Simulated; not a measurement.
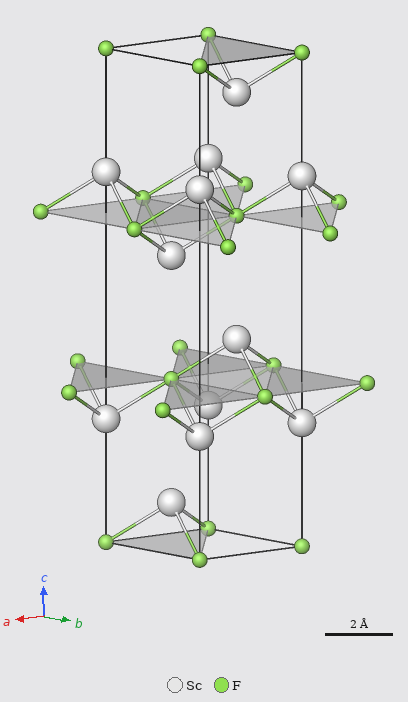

The structure (polyhedral view of the cell 3 times as large as that of the calculation, set on its symmetry axes, seen at an oblique angle; polyhedra are completed across the faces of the cell).

## Run report: Sc$_{2}$F, single-point calculation

- system: Sc$_{2}$F (R-3m, 3 atoms in the cell)
- method: DFT PBE, scalar-relativistic, plane waves, PAW, spin-polarised

The structure was made by swapping elements on the sites of another compound; it need not be a known phase. It belongs to a series of runs on one base structure; here: anti-cadmium chloride type (R-3m, No. 166). Figures and captions count atoms from 1; the log counts them from 0 in places.

### The input
```yaml
crystal:
  lattice:
    - [1.6947102549, 0.9784414218, 5.1184584984]
    - [-1.6947102549, 0.9784414218, 5.1184584984]
    - [0.0, -1.9568828437, 5.1184584984]
  atoms:
    - { symbol: Sc, position: [0.75, 0.75, 0.75] }
    - { symbol: Sc, position: [0.25, 0.25, 0.25] }
    - { symbol: F, position: [0.0, 0.0, 0.0], spin: 1.0 }
basis:
  ecutwfc: 420
kpoints:
  mp_grid: { grid: [6, 6, 6] }
hamiltonian:
  xc: pbe
scf:
  occupations: { method: gaussian, width: 0.1 }
  lower_state_search: "off"
output:
  forces: true
  stress: true
  eigenvalues: true
  populations: true
magnetization:
  spin_polarized: true
```

Hardware: 1 thread of Intel Xeon (Granite Rapids), 192 GiB of memory available, shared host.

Run as:
```bash
dft run input.yaml --threads 1 --pin off --max-ram 2560MiB --backend cpu --events-out ev --progress --plain --runs-dir out
```

### What the program printed
```
basis.fft_grid_basis auto: the FFT boxes are laid along the combinations [[1, 0, -1], [0, 1, -1], [0, 0, 1]] of the cell's own vectors, 3.389, 3.389 and 5.480 Å long. The dense box has 24×24×40 points. Along the cell's own vectors, as sized, it would have 40×40×40, 2.78 times as many. Of the 12 symmetry operations that the crystal satisfies within crystal.symmetry.tolerance (time reversal apart; of a slab, those that keep its plane) the dense box along the cell's own vectors carries 12, and the one as laid loses 8 of those. basis.fft_grid_basis: typed keeps the cell's own vectors: state it where this run's energies or levels are differenced outside the engine with another run's, or held beside a run that keeps those vectors.
Engine: dft, x86_64-unknown-linux-gnu
Pseudopotentials: kind: paw
Pseudopotential: Sc, paw, valence charge 11, recommended cutoff 420 eV (normal), Sc.paw
Pseudopotential: F, paw, valence charge 7, recommended cutoff 420 eV (normal), F.paw
Functional definition: PBE
  parameter kappa = 0.804
  parameter beta = 0.06672455060314922
  exchange = pbe_x(kappa = kappa, mu = beta*pi^2/3)
  correlation = pbe_c(beta = beta)
Crystal: 3 atoms, lattice volume = 50.924 Å³
Basis set: ecut = 420 eV, 1025 PW (Γ), FFT grids on a1−a3, a2−a3, a3, exchange–correlation on 48×48×80 points (8 copies of the dense FFT grid, shifted against one another)
Bands: 19, of which v1, the nominal top of the filled ones, is band 15 counted from 1 (14 counted from 0)
Symmetry: 12 space group operations
Space group: R-3m (ITA 166), of the structure as read, at distance tolerance 3.7e-5 Å
Magnetic group: BNS 166.97 (UNI 1327), of the structure as read, at distance tolerance 3.7e-5 Å
k-points: 32 of 216
Non-local potential: Sc, projectors of the file, l = 0: 3, l = 1: 2, l = 2: 3, l = 3: 1
Non-local potential: F, projectors of the file, l = 0: 2, l = 1: 2, l = 2: 1
PAW form: soft (Blöchl's): semilocal exchange-correlation on the pseudo side does not see the compensation charge
PAW one-centre angular grid: Sc, 590 points (default); XC on 64 Gauss nodes
PAW one-centre angular grid: F, 110 points (default); XC on 64 Gauss nodes
Initial density: superposition of atomic densities (chi_scale 0.1, normalization cell, long waves kept (reshape's long-wave potential 0.25 eV rms))
Starting moments: Σ|m| = 1 μB on 1 of 3 sites
Initial wavefunctions: pseudopotential atomic-orbital guess
Functional: x = pbe(κ = 0.804, μ = 0.2195149727645171), c = pbe(β = 0.06672455060314922)
SCF iter   1: F=—  HF=-5098.996852 eV  |F-HF|=—  |Δ(HF+E_count)|=         —  Δρ=2.61e-1 (↑2.61e-1 ↓2.00e-1)  dr2=1.39e2  dr2_m=4.91e-1  M=0.373 μB ∫|m|=0.552 μB  β_m=0.30  ethr=3.10e-3  ⟨swp⟩=4.6  Hψ=4695  notcnv=0
preconditioner: auto → Kerker (q_TF=auto, 2.484 Å⁻¹)  [metal: Δε(μ)=0.011 eV  Ē_g=5.531 eV  σ=0.100 eV  W_gap=0.06  n_scr=16 (ndim 8)  ℏωp=18.8 eV  f_vac=0.000  D(μ)=4.32/eV (n_scr^D=60)]
spin=Collinear: Kerker preconditioning applied to the charge; magnetization (m = ρ↑ − ρ↓) channel mixes plain (no charge-response kernel on spin).
SCF iter   2: F=—  HF=-5083.255438 eV  |F-HF|=—  |Δ(HF+E_count)|=    1.57e1  Δρ=5.66e-2 (↑4.38e-2 ↓5.66e-2)  dr2=8.26e0  dr2_m=5.66e-1  M=0.082 μB ∫|m|=0.197 μB  β_m=0.30  ethr=3.10e-3  ⟨swp⟩=4.3  Hψ=4128  notcnv=0  defer=4
SCF iter   3: F=—  HF=-5082.679358 eV  |F-HF|=—  |Δ(HF+E_count)|=   5.76e-1  Δρ=4.05e-2 (↑3.52e-2 ↓4.05e-2)  dr2=5.75e0  dr2_m=3.27e-1  M=0.056 μB ∫|m|=0.150 μB  β_m=0.30  ethr=3.10e-3  ⟨swp⟩=2.2  Hψ=2063  notcnv=0  defer=14
SCF iter   4: F=—  HF=-5081.235641 eV  |F-HF|=—  |Δ(HF+E_count)|=    1.44e0  Δρ=3.33e-2 (↑3.33e-2 ↓1.53e-2)  dr2=3.03e-1  dr2_m=2.03e-1  M=0.026 μB ∫|m|=0.095 μB  β_m=0.30  ethr=3.10e-3  ⟨swp⟩=3.8  Hψ=2982  notcnv=0  defer=12
SCF iter   5: F=—  HF=-5081.269536 eV  |F-HF|=—  |Δ(HF+E_count)|=   3.39e-2  Δρ=1.93e-2 (↑1.93e-2 ↓1.49e-2)  dr2=1.17e-1  dr2_m=1.15e-1  M=0.021 μB ∫|m|=0.072 μB  β_m=0.30  ethr=1.05e-3  ⟨swp⟩=2.0  Hψ=2341  notcnv=0  defer=12
SCF iter   6: F=—  HF=-5081.301891 eV  |F-HF|=—  |Δ(HF+E_count)|=   3.24e-2  Δρ=1.79e-2 (↑6.87e-3 ↓1.79e-2)  dr2=9.03e-2  dr2_m=6.52e-2  M=0.013 μB ∫|m|=0.055 μB  β_m=0.30  ethr=4.02e-4  ⟨swp⟩=2.8  Hψ=2051  notcnv=0  defer=13
Mixer restart at iter 6: flushing history
spin-set hold released at iteration 6 (site moments contracting): the magnetisation degrees of freedom join the quasi-Newton model from the next iteration; the mixer history was flushed
SCF iter   7: F=—  HF=-5081.297626 eV  |F-HF|=—  |Δ(HF+E_count)|=   4.26e-3  Δρ=1.12e-2 (↑6.98e-3 ↓1.12e-2)  dr2=3.07e-2  dr2_m=3.69e-2  M=0.010 μB ∫|m|=0.042 μB  β_m=0.57  ethr=3.11e-4  ⟨swp⟩=1.6  Hψ=1680  notcnv=0  defer=13
SCF iter   8: F=—  HF=-5081.302908 eV  |F-HF|=—  |Δ(HF+E_count)|=   5.28e-3  Δρ=2.83e-3 (↑1.90e-3 ↓2.83e-3)  dr2=2.92e-3  dr2_m=2.45e-3  M=0.003 μB ∫|m|=0.015 μB  β_m=0.64  ethr=1.06e-4  ⟨swp⟩=1.7  Hψ=1443  notcnv=0  defer=13
SCF iter   9: F=—  HF=-5081.303126 eV  |F-HF|=—  |Δ(HF+E_count)|=   2.19e-4  Δρ=2.44e-4 (↑2.44e-4 ↓1.69e-4)  dr2=5.20e-5  dr2_m=1.32e-5  M=0.000 μB ∫|m|=0.002 μB  β_m=0.82  ethr=1.01e-5  ⟨swp⟩=2.0  Hψ=1506  notcnv=0  defer=13
SCF iter  10: F=—  HF=-5081.303132 eV  |F-HF|=—  |Δ(HF+E_count)|=   6.04e-6  Δρ=3.68e-5 (↑3.68e-5 ↓2.84e-5)  dr2=1.83e-6  dr2_m=2.53e-8  M=0.000 μB ∫|m|=0.000 μB  β_m=0.91  ethr=1.79e-7  ⟨swp⟩=2.0  Hψ=1708  notcnv=0  defer=13
SCF iter  11: F=—  HF=-5081.303133 eV  |F-HF|=—  |Δ(HF+E_count)|=   3.58e-7  Δρ=9.66e-6 (↑9.66e-6 ↓9.17e-6)  dr2=2.00e-7  dr2_m=6.47e-9  M=0.000 μB ∫|m|=0.000 μB  β_m=0.96  ethr=6.29e-9  ⟨swp⟩=2.3  Hψ=1600  notcnv=0  defer=13
iter 12 did not close the SCF: its close was put off for a magnetic moment that had not settled (scf_convergence_deferred on its scf_iter line)
SCF iter  12: F=-5081.303133 eV  HF=-5081.303133 eV  |F-HF|=2.51e-9  |Δ(HF+E_count)|=   1.70e-8  Δρ=1.84e-6 (↑1.84e-6 ↓1.27e-6)  dr2=5.96e-9  dr2_m=1.38e-10  M=-0.000 μB ∫|m|=0.000 μB  β_m=0.94  ethr=3.45e-10  ⟨swp⟩=7.1  Hψ=5452  notcnv=0
iter 13 did not close the SCF: its close was put off for a magnetic moment that had not settled (scf_convergence_deferred on its scf_iter line)
SCF iter  13: F=-5081.303133 eV  HF=-5081.303133 eV  |F-HF|=1.41e-10  |Δ(HF+E_count)|=  2.94e-10  Δρ=6.33e-7 (↑6.07e-7 ↓6.33e-7)  dr2=7.22e-10  dr2_m=6.80e-11  M=-0.000 μB ∫|m|=0.000 μB  β_m=0.97  ethr=2.05e-11  ⟨swp⟩=1.0  Hψ=3588  notcnv=0
SCF iter  14: F=-5081.303133 eV  HF=-5081.303133 eV  |F-HF|=1.27e-11  |Δ(HF+E_count)|=  2.68e-10  Δρ=2.45e-7 (↑1.25e-7 ↓2.45e-7)  dr2=4.14e-11  dr2_m=9.52e-12  M=-0.000 μB ∫|m|=0.000 μB  ethr=2.49e-12  ⟨swp⟩=1.0  Hψ=3369  notcnv=0
WARN: the starting moments were not kept: the SCF closed with an absolute magnetisation of 2.0e-5 μB, where they sum to 1 μB in size (1 site). That is at most 0.1 of that sum. Measured as dr2_m measures the in/out step, that magnetisation stands 3.0e-11 eV from none, at or under the dr2_threshold of 1.0e-7 eV: it is no larger than a step whose dr2_m would equal this threshold. The system may hold no moment; this SCF shows only that its start led to no more than that. To try another start: raise the starting moments (crystal.atoms[].spin, magnetization.per_species, magnetization.initial_magnetization, or on a non-collinear deck that types none of these the spinor_matrix: blocks that start its atoms; where the total moment is fixed, keep their sum and leave initial_magnetization as it is; typed ones take the place of any that the run laid by itself, positive ones on a crystal's lanthanoids without a Hubbard term where scf.initial_density.shell_occupations: [] is typed) or, if the notice of its spin-set hold's release reads "site moments contracting" or "site moments show no strong build", lengthen the hold (scf.mixing.spin_hold: { on: { confirm: 4 } }). Each may lead to a state that holds a moment. A second SCF, from the converged charge density, with the starting moments and any scf.initial_density.shell_occupations laid on it anew, would have followed, and was not run: the deck does not ask for one (magnetization.retry_lost_moments is false, the default). To let it run, set magnetization.retry_lost_moments: true and run the deck again, where that key's refused combinations let it; where memory then withholds it, that run's warning says so.
SCF 1 converged in 14 iterations: F = -5081.303133 eV  dr2 = 4.14e-11
  greatest PAW one-centre occupation: 0.998 electrons in one spin orbital (limit 2), on the Sc atom at site 1 (counted from 0), in its partial waves of l = 0
```

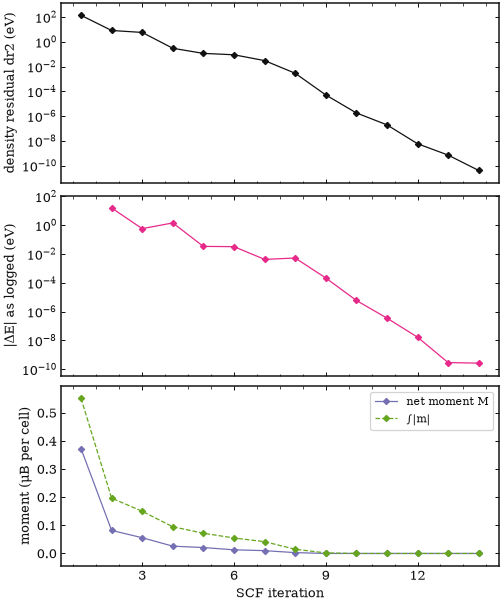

Convergence of the self-consistent field: density residual dr2, size of the energy change and magnetic moment against the SCF iteration. The residual falls at every step. The net moment goes from 0.4 to 0.0 μB per cell, and ∫|m| falls to zero.

```
SCF converged after 14 iterations
Magnetization: -0.0000 μB (14.5000 up, 14.5000 down)
Absolute magnetization: 0.0000 μB (∫|ρ↑−ρ↓|, with the PAW one-centre terms)
Spin contamination: 0.0000 ħ² per cell (⟨S²⟩ above its minimum at these occupations)
Per-site moments (μB) at R_I (Å): [(-1.8294272121356206e-6, 0.9644744044709934), (-1.8294272121281631e-6, 0.9644744044709938), (5.819995496030212e-7, 0.9644744044709934)]
Free energy (F): -5081.303133 eV
Harris-Foulkes:  -5081.303133 eV  (|F-HF|=1.27e-11)
Internal energy: -5081.294710 eV  (E = F + TS)
E sigma→0 (E₀):  -5081.298921 eV
Entropy (-TS):   -0.008423 eV (-2.808 meV/atom)
Fermi energy:    11.025942 eV
--- Per-component energies (eV) ---
  E_band       = -331.180144
  E_kinetic    = 732.015325
  E_local      = -2226.973346  (includes V_loc(G=0)·N_el)
  E_nonlocal   = 241.515276
  E_hartree    = 791.873148
  E_xc         = -289.401287
  E_vxc        = -361.929792  (∫ρ·V_xc dr)
  E_paw        = -2112.339427  (= ΣΔE_a)
  E_vpaw       = -299.556194  (= ΣTr[D̂ρ^β])
  E_aug_tail   = 0.002095  (compensation charges beyond the density's cutoff)
  E_ewald      = -2217.986494
  E_smearing   = -0.008423  (= −TS)
  E_closure    = 0.000000  (closes the sum)
  Σ components = -5081.303133   (vs F -5081.303133, Δ=0.00e0)
--- Forces (eV/Å), atoms counted from 1 ---
  atom   1  Sc    -0.00000000    -0.00000000     0.22991815
  atom   2  Sc     0.00000000     0.00000000    -0.22991815
  atom   3  F      0.00000000    -0.00000000     0.00000000
  max |Σ_I F_I| component: 5.55e-17 eV/Å
--- Stress (GPa, compression-positive) ---
        0.334614      -0.000000       0.000000
       -0.000000       0.334614      -0.000000
        0.000000      -0.000000       4.548980
  P = ⅓ Tr σ = 1.7394 GPa (17.394 kbar)
--- Band table (eV; the first three rows and the last of 64) ---
  k-point 0 ↑: bands = ["-38.7049", "-38.6283", "-17.9291", "-17.2429", "-17.2429", "-17.1769", "-17.1769", "-17.1189", "-15.6460", "2.0489", "2.3689", "2.3689", "7.0884", "10.6730", "11.8338", "11.8338", "12.4019", "12.9748", "12.9748"]
  k-point 1 ↑: bands = ["-38.6927", "-38.6266", "-17.8806", "-17.3108", "-17.2743", "-17.2532", "-17.1946", "-17.1411", "-15.5940", "2.1378", "2.1594", "2.3519", "7.7487", "10.6940", "11.6077", "12.0778", "12.3367", "12.4226", "13.1965"]
  k-point 2 ↑: bands = ["-38.6647", "-38.6268", "-17.8395", "-17.4161", "-17.3786", "-17.2715", "-17.2323", "-17.2061", "-15.5356", "1.8504", "2.2899", "2.3153", "9.0642", "10.5518", "11.3925", "11.7335", "12.4004", "12.6457", "13.3901"]
  k-point 31 ↓: bands = ["-38.6717", "-38.6618", "-17.7857", "-17.3253", "-17.2112", "-17.2112", "-17.2089", "-17.2089", "-15.5818", "1.9569", "2.3783", "2.3783", "8.5361", "9.7328", "11.7197", "12.1180", "12.2615", "12.2615", "12.8927"]
--- Löwdin populations: 3 sites ---
  site symbol       q [e]    m [muB]
     0     Sc     10.6605    -0.0000
     1     Sc     10.6605    -0.0000
     2      F      7.4622     0.0000
  spilling = 0.007477 (of n_electrons = 29.000000)
```

### File populations.tsv
```
# site	symbol	l	j	q_up	q_dn
# orbitals = lowdin
# n_electrons = 29.000000
# spilling = 0.007477
0	Sc	0_3S	-	0.984147	0.984147
0	Sc	0_4S	-	0.367016	0.367016
0	Sc	1_3P	-	2.993252	2.993252
0	Sc	2_3D	-	0.985837	0.985841
1	Sc	0_3S	-	0.984147	0.984147
1	Sc	0_4S	-	0.367016	0.367016
1	Sc	1_3P	-	2.993252	2.993252
1	Sc	2_3D	-	0.985837	0.985841
2	F	0_2S	-	0.942163	0.942163
2	F	1_2P	-	2.788915	2.788915
```

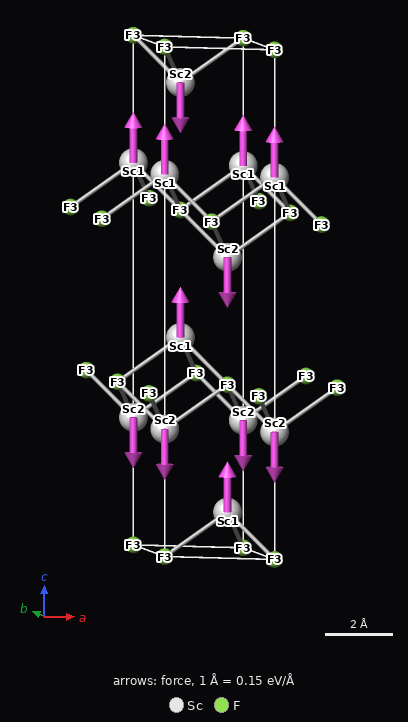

Forces on the atoms as pink arrows (ball-and-stick view of the cell 3 times as large as that of the calculation, set on its symmetry axes, seen slightly off an axis; bonded neighbours outside the cell are drawn too; atoms are numbered from 1 in the order of the input). The largest act on Sc1, Sc2 (0.23 eV/Å). The geometry is not a stationary point of this energy.

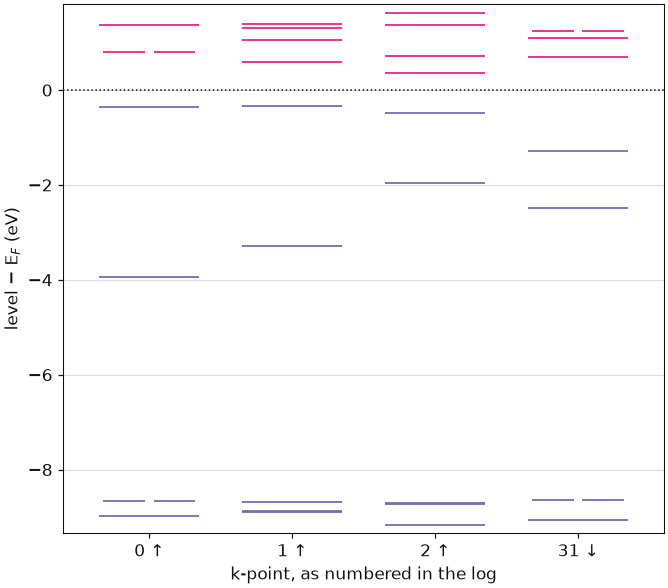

Kohn–Sham levels near the Fermi level (dotted) at the few k-points that the log prints; levels within 0.02 eV of each other stand side by side. The system is metallic on the full mesh.

### Key numbers

- outcome: converged
- space group (tolerance 0.01 Å): R-3m (166)
- electrons treated: 29
- free energy: −5081.3031 eV
- Fermi energy: 11.026 eV
- gap on the k-point mesh: none (metallic)
- net moment of the cell: 0.00 μB
- integrated absolute moment: 0.00 μB
- pressure: 1.74 GPa
- largest force (length of the vector): 0.230 eV/Å
- wall time: 3.2 s
- peak memory: 0.38 GiB

### Notes

The program warns: some starting moments were not kept.
